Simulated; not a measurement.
**From LDA to G0W0: CsH (rocksalt (001) film, 5 layers)**

How far does one-shot GW move the LDA gap of CsH (rocksalt (001) film, 5 layers)?

Calculated with an electronic-structure code; LDA, then G0W0 on it, plane waves, PAW.

## Step 1: The structure

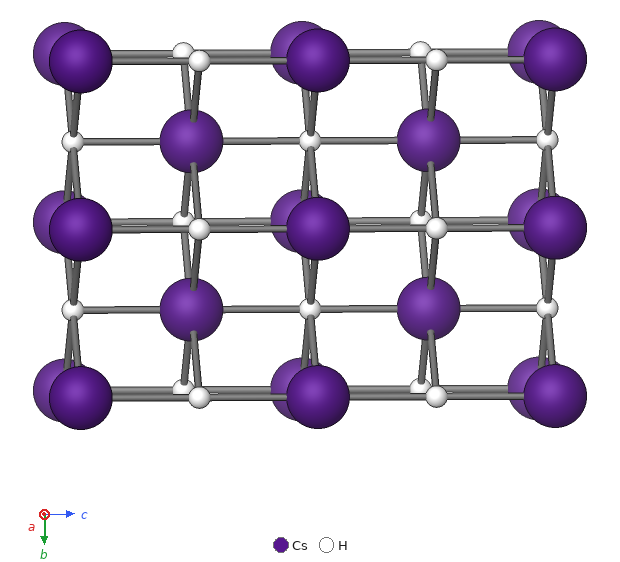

Start, viewed from the side, with the c axis across the page; caesium purple, hydrogen white. 1×2×1 cells are drawn. Some periodic images of atoms are drawn too.

The cell holds 10 atoms: 5 Cs and 5 H. Its edges and angles: a = 4.509 Å, b = 4.509 Å, c = 52.700 Å, α = 90.0°, β = 90.0°, γ = 90.0°. It derives from CsH. Vacuum lies along c.

The start is a generated structure, not a measured one. Spin-orbit coupling is left out unless a step names it. The Coulomb interaction is cut off across the vacuum.

The logs state that the PAW files were generated under PBE.

## Step 2: Relaxation

The structure is relaxed first.

This step: DFT, LDA, plane waves, PAW; PAW set soft_1.

input.yaml reads:

```yaml
crystal:
  lattice:
    - [4.5085128368, 0.0, 0.0]
    - [0.0, 4.5085128368, 0.0]
    - [0.0, 0.0, 52.7]
  atoms:
    - { symbol: Cs, position: [0.0, 0.0, 0.3790132827] }
    - { symbol: H, position: [0.5, 0.5, 0.3790132827] }
    - { symbol: Cs, position: [0.5, 0.5, 0.4395066413] }
    - { symbol: H, position: [0.0, 0.0, 0.4395066413] }
    - { symbol: Cs, position: [0.0, 0.0, 0.5] }
    - { symbol: H, position: [0.5, 0.5, 0.5] }
    - { symbol: Cs, position: [0.5, 0.5, 0.5604933587] }
    - { symbol: H, position: [0.0, 0.0, 0.5604933587] }
    - { symbol: Cs, position: [0.0, 0.0, 0.6209867173] }
    - { symbol: H, position: [0.5, 0.5, 0.6209867173] }
  periodic: [true, true, false]
kpoints:
  mp_grid: { grid: [6, 6, 1] }
hamiltonian:
  xc: lda
  pseudopotentials: { kind: paw, paw: { folder: soft_1 }, xc_functional: pbe }
scf:
  occupations: { method: fermi_dirac, width: 0.02 }
relax:
  f_tol: 0.02
  max_steps: 100
```

The run is started by

```console
> dft run input.yaml --threads 2 --pin off --max-ram 92160MiB --backend cuda --events-out ev --progress --plain --runs-dir out --devices 1 --max-vram 13GiB
```

Numbers of over 12 decimals in the logs are rounded to 6 here.

Output:

```text
GPUs: using 1 of 1 available (devices: 1).
Engine: dft, x86_64-unknown-linux-gnu
Pseudopotentials: kind: paw
Pseudopotential: Cs, paw, valence charge 9, recommended cutoff 420 eV (normal), soft_1/Cs.paw
Pseudopotential: H, paw, valence charge 1, recommended cutoff 420 eV (normal), soft_1/H.paw
Functional definition: SPW92
  exchange = slater_x
  correlation = pw_c
device memory: the entry about to start is reckoned to put 3.9 GiB on a device that reports 37.3 GiB free (of which the cap on the GPU budget leaves the run 13.0 GiB)
GPU FFT provider: cuFFT
GPU libraries: cuBLAS 13.8.2, cuFFT 12.4.0, cuSOLVER 12.3.4
Crystal: 10 atoms, lattice volume = 1071.216 Å³
Basis set: ecut = 420 eV, 20993 PW (Γ)
Bands: 35, of which v1, the nominal top of the filled ones, is band 25 counted from 1 (24 counted from 0)
Symmetry: 16 space group operations
Space group: P4/mmm (ITA 123), of the structure as read, at distance tolerance 1.0e-4 Å
k-points: 10 of 36
Non-local potential: Cs, projectors of the file, l = 0: 3, l = 1: 2, l = 2: 2, l = 3: 2
Non-local potential: H, projectors of the file, l = 0: 2, l = 1: 1
PAW form: soft (Blöchl's): semilocal exchange-correlation on the pseudo side does not see the compensation charge
PAW frozen core: Cs, regenerated for the run's functional, and the local potential with it (the file was generated under x = pbe(κ = 0.804, μ = 0.219515), c = pbe(β = 0.066725))
PAW one-centre angular grid: Cs, 194 points (default); XC on 64 Gauss nodes
PAW one-centre angular grid: H, 110 points (default); XC on 64 Gauss nodes
Initial density: superposition of atomic densities (neutral atoms: chi_scale 0, normalization atom)
Initial wavefunctions: pseudopotential atomic-orbital guess
GPU buffer pool allocated for 368640 grid points (all kernels)
GPU transforms: local potential and band sums: pruned to the plane-wave sphere, on 32×32×360
Functional: x = slater, c = lda
SCF iter   1: F=—  HF=-27608.715050 eV  |F-HF|=—  |Δ(HF+E_count)|=         —  Δρ=2.28e-2  dr2=1.08e1  ethr=3.10e-3  ⟨swp⟩=24.2  Hψ=3626  notcnv=0
preconditioner: auto → Resta (q_TF=auto, 1.637 Å⁻¹)  ε∞=1.5  [insulator: Δε(μ)=3.594 eV  Ē_g=10.040 eV  σ=0.020 eV  W_gap=1.00  n_scr=86 (ndim 8)  ℏωp=7.2 eV  f_vac=0.639  D(μ)=0.00/eV (n_scr^D=0)  ε∞_Penn≈1.5  vacuum switching on, ρ_ref=7.3e-3 e/Å³]
SCF iter   2: F=—  HF=-27604.775696 eV  |F-HF|=—  |Δ(HF+E_count)|=    3.94e0  Δρ=4.97e-3  dr2=7.36e-1  ethr=3.10e-3  ⟨swp⟩=3.8  Hψ=814  notcnv=0  defer=45
SCF iter   3: F=—  HF=-27604.599075 eV  |F-HF|=—  |Δ(HF+E_count)|=   1.77e-1  Δρ=2.54e-3  dr2=5.21e-2  ethr=1.47e-3  ⟨swp⟩=2.7  Hψ=567  notcnv=0  defer=45
SCF iter   4: F=—  HF=-27604.606967 eV  |F-HF|=—  |Δ(HF+E_count)|=   7.89e-3  Δρ=4.74e-4  dr2=7.74e-3  ethr=1.04e-4  ⟨swp⟩=4.4  Hψ=643  notcnv=0  defer=47
SCF iter   5: F=—  HF=-27604.605389 eV  |F-HF|=—  |Δ(HF+E_count)|=   1.58e-3  Δρ=1.35e-4  dr2=4.31e-4  ethr=1.55e-5  ⟨swp⟩=3.6  Hψ=629  notcnv=0  defer=45
SCF iter   6: F=—  HF=-27604.605327 eV  |F-HF|=—  |Δ(HF+E_count)|=   6.27e-5  Δρ=3.53e-5  dr2=1.14e-5  ethr=8.61e-7  ⟨swp⟩=2.6  Hψ=576  notcnv=0  defer=45
SCF iter   7: F=-27604.605335 eV  HF=-27604.605336 eV  |F-HF|=1.63e-6  |Δ(HF+E_count)|=   9.49e-6  Δρ=9.50e-6  dr2=2.56e-6  ethr=2.00e-8  ⟨swp⟩=5.1  Hψ=1301  notcnv=0
SCF 1 converged in 7 iterations: F = -27604.605335 eV  dr2 = 2.56e-6
  greatest PAW one-centre occupation: 0.928 electrons in one spin orbital (limit 2), on the Cs atom at site 6 (counted from 0), in its partial waves of l = 0
relax step   1: F+E_penalty+E_count = -27604.60533452 eV  Δ(F+E_penalty+E_count) = +0.000e0 eV  max|allowed force component| = 1.229e-1 eV/Å  Δτ_max = 0.0000 Å  (7 SCF iters, dr2 threshold 1.00e-5 eV, accepted)
[...]
relax step   2: F+E_penalty+E_count = -27604.65412917 eV  Δ(F+E_penalty+E_count) = -4.879e-2 eV  max|allowed force component| = 7.229e-2 eV/Å  Δτ_max = 0.1912 Å  (6 SCF iters, dr2 threshold 9.45e-7 eV, accepted)
[...]
relax step   3: F+E_penalty+E_count = -27604.66953841 eV  Δ(F+E_penalty+E_count) = -1.541e-2 eV  max|allowed force component| = 5.743e-2 eV/Å  Δτ_max = 0.1741 Å  (7 SCF iters, accepted)
[...]
relax step   4: F+E_penalty+E_count = -27604.67530496 eV  Δ(F+E_penalty+E_count) = -5.767e-3 eV  max|allowed force component| = 2.169e-2 eV/Å  Δτ_max = 0.1097 Å  (6 SCF iters, dr2 threshold 1.14e-6 eV, accepted)
[...]
relax step   5: F+E_penalty+E_count = -27604.67606314 eV  Δ(F+E_penalty+E_count) = -7.582e-4 eV  max|allowed force component| = 2.607e-3 eV/Å  Δτ_max = 0.0226 Å  (6 SCF iters, accepted)
SCF converged after 6 iterations
Free energy (F): -27604.676063 eV
Harris-Foulkes:  -27604.676063 eV  (|F-HF|=5.73e-9)
Internal energy: -27604.676063 eV  (E = F + TS)
E sigma→0 (E₀):  -27604.676063 eV
Fermi energy:    -2.340340 eV
--- Per-component energies (eV) ---
  E_band       = -640.639706
  E_kinetic    = 782.561273
  E_local      = -92563.725533  (includes V_loc(G=0)·N_el)
  E_nonlocal   = 127.630570
  E_hartree    = 45904.085262
  E_xc         = -932.926593
  E_vxc        = -744.618319  (∫ρ·V_xc dr)
  E_paw        = -24484.677663  (= ΣΔE_a)
  E_vpaw       = -50.657060  (= ΣTr[D̂ρ^β])
  E_aug_tail   = -0.004014  (compensation charges beyond the density's cutoff)
  E_ewald      = 43561.027837
  E_core_change = 1.352799  (= ΣΔE_core)
  E_smearing   = -0.000000  (= −TS)
  E_closure    = -0.000000  (closes the sum)
  Σ components = -27604.676063   (vs F -27604.676063, Δ=0.00e0)
--- Forces (eV/Å), atoms counted from 1 ---
  atom   1  Cs     0.00000000     0.00000000    -0.00105303
  atom   2  H      0.00000000     0.00000000    -0.00260655
  atom   3  Cs     0.00000000     0.00000000    -0.00199734
  atom   4  H      0.00000000     0.00000000    -0.00042277
  atom   5  Cs    -0.00000000     0.00000000     0.00000000
  atom   6  H      0.00000000    -0.00000000     0.00000000
  atom   7  Cs     0.00000000     0.00000000     0.00199734
  atom   8  H      0.00000000     0.00000000     0.00042277
  atom   9  Cs     0.00000000     0.00000000     0.00105303
  atom  10  H      0.00000000     0.00000000     0.00260655
  max |Σ_I F_I| component: 8.67e-19 eV/Å
--- Relaxed structure (5 steps of the walk, 5 accepted, 0 SCFs on fresh bases) ---
  F+E_penalty+E_count = -27604.67606314 eV   max|allowed force component| = 2.607e-3 eV/Å
  cell:  # Å, volume = 1071.2165 Å³
    - [4.5085128368, 0.0, 0.0]
    - [0.0, 4.5085128368, 0.0]
    - [0.0, 0.0, 52.7]
  atoms:
    - { symbol: Cs, position: [0, 0, 0.385145] }
    - { symbol: H, position: [0.5, 0.5, 0.386237] }
    - { symbol: Cs, position: [0.5, 0.5, 0.442670] }
    - { symbol: H, position: [0, 0, 0.441936] }
    - { symbol: Cs, position: [0, 0, 0.5] }
    - { symbol: H, position: [0.5, 0.5, 0.5] }
    - { symbol: Cs, position: [0.5, 0.5, 0.557330] }
    - { symbol: H, position: [0, 0, 0.558064] }
    - { symbol: Cs, position: [0, 0, 0.614855] }
    - { symbol: H, position: [0.5, 0.5, 0.613763] }
```

The job ended after 15 s (1 × NVIDIA H100 80GB HBM3 (shared by 6 runs) with 2 threads of AMD EPYC 7R13 (Zen 3), shared host; peak memory 1.1 GiB).

The steps of the relaxation:

```
step  energy less that of the first step (eV)  largest force component (eV/Å)
   1                                   0.0000                          0.1229
   2                                  -0.0488                          0.0723
   3                                  -0.0642                          0.0574
   4                                  -0.0700                          0.0217
   5                                  -0.0707                          0.0026
```

The run keeps the 16 symmetry operations that it works with, so distortions that break them were not tested.

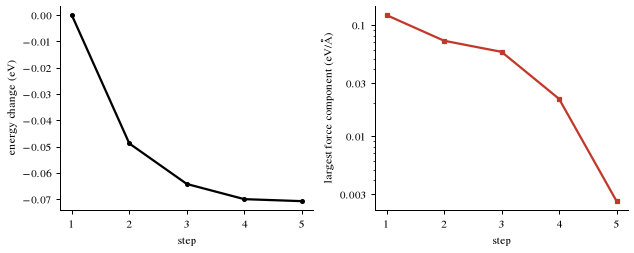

Energy and largest force along the relaxation.

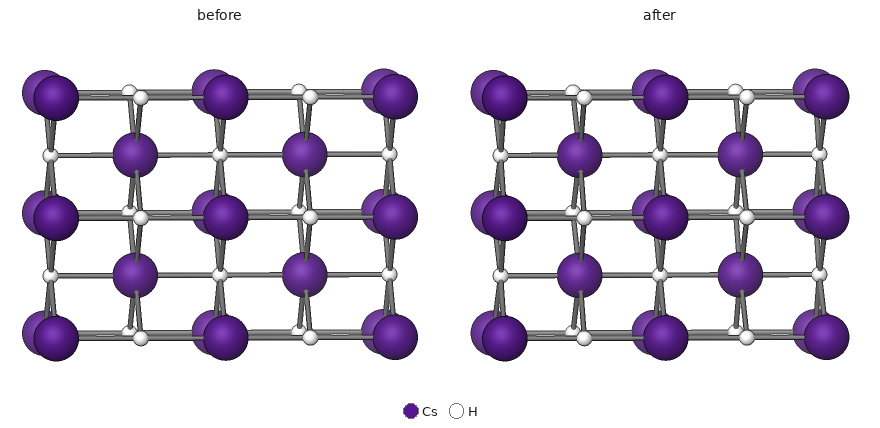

Before and after, at one scale.

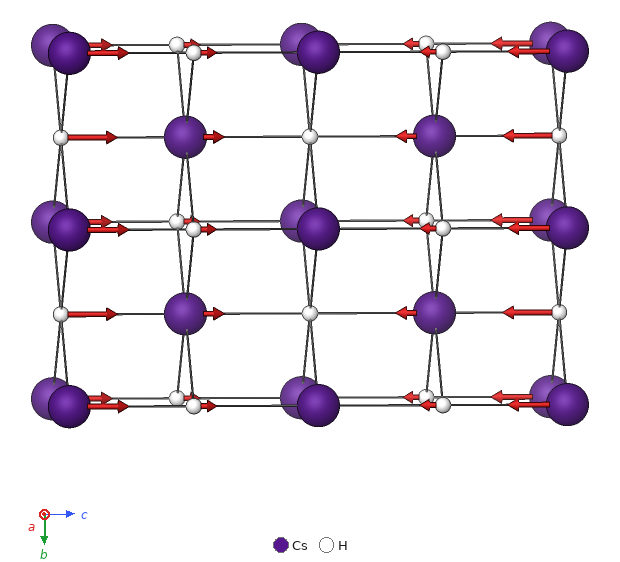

Displacements in the relaxation, exaggerated; the longest in the cell stands for 0.38 Å. 1×2×1 cells are drawn. Some periodic images of atoms are drawn too.

The atoms that moved most (Å):

```
atom     dx     dy      dz  length
  H2  0.000  0.000   0.381   0.381
 H10  0.000  0.000  -0.381   0.381
 Cs1  0.000  0.000   0.323   0.323
 Cs9  0.000  0.000  -0.323   0.323
 Cs3  0.000  0.000   0.167   0.167
 Cs7  0.000  0.000  -0.167   0.167
  H4  0.000  0.000   0.128   0.128
  H8  0.000  0.000  -0.128   0.128
```

## Step 3: The LDA band structure

Levels along a band path and on the mesh show where this functional puts the band edges.

The cell differs from the one that the last finished run ended in (c 52.700 → 47.400 Å).

input.yaml reads:

```yaml
crystal:
  lattice:
    - [4.5085128368, 0.0, 0.0]
    - [0.0, 4.5085128368, 0.0]
    - [0.0, 0.0, 47.4]
  atoms:
    - { symbol: Cs, position: [0.0, 0.0, 0.3723029353] }
    - { symbol: H, position: [0.5, 0.5, 0.3735165359] }
    - { symbol: Cs, position: [0.5, 0.5, 0.4362594546] }
    - { symbol: H, position: [0.0, 0.0, 0.4354435434] }
    - { symbol: Cs, position: [0.0, 0.0, 0.5] }
    - { symbol: H, position: [0.5, 0.5, 0.5] }
    - { symbol: Cs, position: [0.5, 0.5, 0.5637405454] }
    - { symbol: H, position: [0.0, 0.0, 0.5645564566] }
    - { symbol: Cs, position: [0.0, 0.0, 0.6276970647] }
    - { symbol: H, position: [0.5, 0.5, 0.6264834641] }
  periodic: [true, true, false]
kpoints:
  mp_grid: { grid: [4, 4, 1] }
  band_path:
    path: [[0, 0, 0], [0.5, 0, 0], [0.5, 0.5, 0], [0, 0.5, 0], [0, 0, 0]]
    npoints: 10
hamiltonian:
  xc: lda
  pseudopotentials: { kind: paw, paw: { folder: soft_1 }, xc_functional: pbe }
scf:
  occupations: { method: fermi_dirac, width: 0.02 }
  n_extra_bands: 7
output:
  eigenvalues: true
  forces: true
  stress: true
  write_density: true
  write_potential: true
  elf: true
  volumetric_format: npy
```

Output:

```text
[...]
GPUs: using 1 of 1 available (devices: 1).
[...]
GPU FFT provider: cuFFT
GPU libraries: cuBLAS 13.8.2, cuFFT 12.4.0, cuSOLVER 12.3.4
Crystal: 10 atoms, lattice volume = 963.485 Å³
Basis set: ecut = 420 eV, 18927 PW (Γ)
Bands: 32, of which v1, the nominal top of the filled ones, is band 25 counted from 1 (24 counted from 0)
Symmetry: 16 space group operations
[...]
k-points: 6 of 16
[...]
GPU buffer pool allocated for 327680 grid points (all kernels)
[...]
SCF iter   1: F=—  HF=-27608.922140 eV  |F-HF|=—  |Δ(HF+E_count)|=         —  Δρ=2.45e-2  dr2=1.10e1  ethr=3.10e-3  ⟨swp⟩=26.0  Hψ=2010  notcnv=0
[...]
SCF iter   9: F=-27604.672784 eV  HF=-27604.672784 eV  |F-HF|=5.93e-9  |Δ(HF+E_count)|=   4.29e-8  Δρ=8.01e-7  dr2=1.04e-8  ethr=2.00e-10  ⟨swp⟩=28.5  Hψ=2113  notcnv=0
SCF 1 converged in 9 iterations: F = -27604.672784 eV  dr2 = 1.04e-8
[...]
NSCF: frozen V_eff on 41 k-points
WARN: The output density's exchange-correlation potential varies sharply where the density is thin. Do not read a vacuum level from v_tot or v_xc, or from such a field of the output density. On a cell that repeats whose density bears no net charge and no dipole along the vacuum's axis use v_es (v_loc + v_h of the components); under efield.dipole_correction with no amplitude use v_es + v_field, which holds any externa [...]
SCF converged after 9 iterations
Free energy (F): -27604.672784 eV
[...]
Internal energy: -27604.672784 eV  (E = F + TS)
E sigma→0 (E₀):  -27604.672784 eV
Fermi energy:    -2.338858 eV
[...]
--- Forces (eV/Å), atoms counted from 1 ---
  atom   1  Cs     0.00000000     0.00000000    -0.00180404
  atom   2  H      0.00000000     0.00000000    -0.00175173
  atom   3  Cs     0.00000000     0.00000000    -0.00165320
  atom   4  H      0.00000000     0.00000000    -0.00081951
  atom   5  Cs    -0.00000000     0.00000000     0.00000000
  atom   6  H      0.00000000    -0.00000000     0.00000000
  atom   7  Cs     0.00000000     0.00000000     0.00165320
  atom   8  H      0.00000000     0.00000000     0.00081951
  atom   9  Cs     0.00000000     0.00000000     0.00180404
  atom  10  H      0.00000000     0.00000000     0.00175173
  max |Σ_I F_I| component: 4.93e-31 eV/Å
--- 2D stress c σ (N/m, compression-positive) ---
       -2.224773       0.000000       0.000000
        0.000000      -2.224773       0.000000
        0.000000       0.000000       0.000000
  P = ½ c Tr σ = -2.2248 N/m
--- Band table (eV; the first three rows and the last of 6) ---
  k-point 0: bands = [... 21 lower, -4.7763, -4.6605, -4.4156, -4.3959, -0.7327 (-0.7340°), -0.7323 (-0.7336°), -0.6274 (-0.6274°), -0.2614 (-0.2613°), ... 3 higher]
  k-point 1: bands = [... 21 lower, -4.2570, -4.2553, -3.9762, -3.9164, -0.6939 (-0.6939°), -0.6289 (-0.6291°), -0.4689 (-0.4689°), -0.1984 (-0.1992°), ... 3 higher]
  k-point 2: bands = [... 21 lower, -3.8735, -3.6053, -3.4793, -3.3149, -1.3587, -1.3291, -0.8780, -0.8336, ... 3 higher]
  k-point 5: bands = [... 21 lower, -4.6177, -4.3302, -4.2164, -4.0598, -0.4301, -0.4301, -0.0105, -0.0105, ... 3 higher]
  ° read free of the cell's end (the report's vacuum.weakly_bound_levels)
```

Run time: 11 s. Hardware: 1 × NVIDIA H100 80GB HBM3 (shared by 6 runs) with 2 threads; peak memory 1.1 GiB.

In the SCF lines HF is the Harris–Foulkes energy and dr2 the Hartree energy of the density residual, in eV; the loop may stop once dr2 is under the threshold and the program's other checks hold. Hψ counts applications of the Hamiltonian.

This step gave:

```
filled bands                    : 25
gap                             : 1.956 eV
valence top at                  : X
conduction bottom at            : X
least direct gap                : 1.956 eV
cell height                     : 47.40 Å
thickness between outer atoms   : 12.11 Å
ionisation potential (top face) : 3.315 eV
electron affinity (top face)    : 1.359 eV
```

Over mesh and path the gap is 1.956 eV, direct, at k = (0.500, 0.000, 0.000). The program's warnings for this run: xc potential rough in thin density.

Electronic bands along the path, in eV, zero at the top of the highest nominally filled band:

```
point  band 22  band 23  band 24  band 25  band 26  band 27  band 28  band 29
    Γ    -1.46    -1.35    -1.10    -1.08     2.58     2.58     2.69     3.05
    X    -0.56    -0.29    -0.16     0.00     1.96     1.99     2.44     2.48
    S    -1.30    -1.02    -0.90    -0.74     2.88     2.88     3.30     3.30
    Y    -0.56    -0.29    -0.16     0.00     1.96     1.99     2.44     2.48
    Γ    -1.46    -1.35    -1.10    -1.08     2.58     2.58     2.69     3.05
```

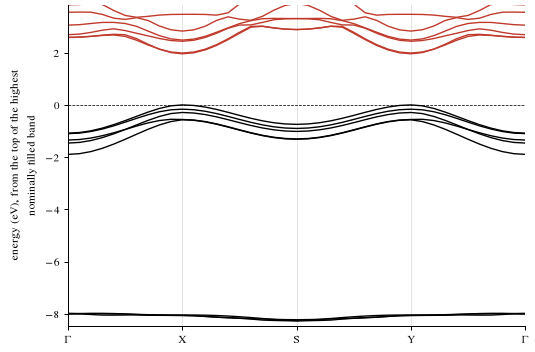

Electronic bands along the path; lines of filled and empty bands in two colours.

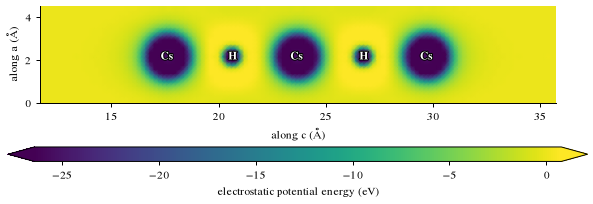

Electrostatic potential energy in the ca plane at fractional y = 0.000, with atoms of Cs and H within 0.2 Å of it. With pseudopotentials it is smooth inside the atoms' cores, unlike the true potential. The map starts off the cell's origin, so that atoms lie inside it. The far vacuum is left out of the map.

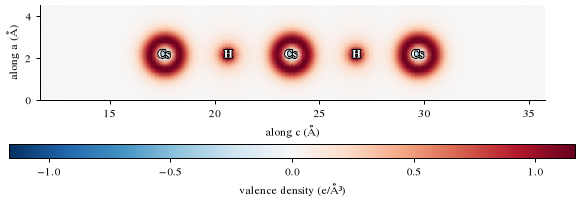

Valence density in the ca plane at fractional y = 0.000, with atoms of Cs and H within 0.2 Å of it. It is the smooth field of the valence electrons, not physical close to the nuclei. The map starts off the cell's origin, so that atoms lie inside it. The far vacuum is left out of the map.

(Part 1 of 2 ends here.)

[Paths, hosts, dates, memory and timing lines, banners, echoed tables and standing remarks are left out of the program output.]

[Logs are printed without paths, hosts, clocks, repeated set-up lines and the standing remarks that a program may print on its own settings, such as how far it seeks lower states.]

[Runs of the session that timed out or met a known fault of the program may be left out.]

[Cells called generated may have been cut or substituted from an entry of the Crystallography Open Database or the Materials Project.]

[Hosts, paths, dates, database ids (printed as entryN), source tags and the programs' standing remarks are cut or masked in the printed files.]
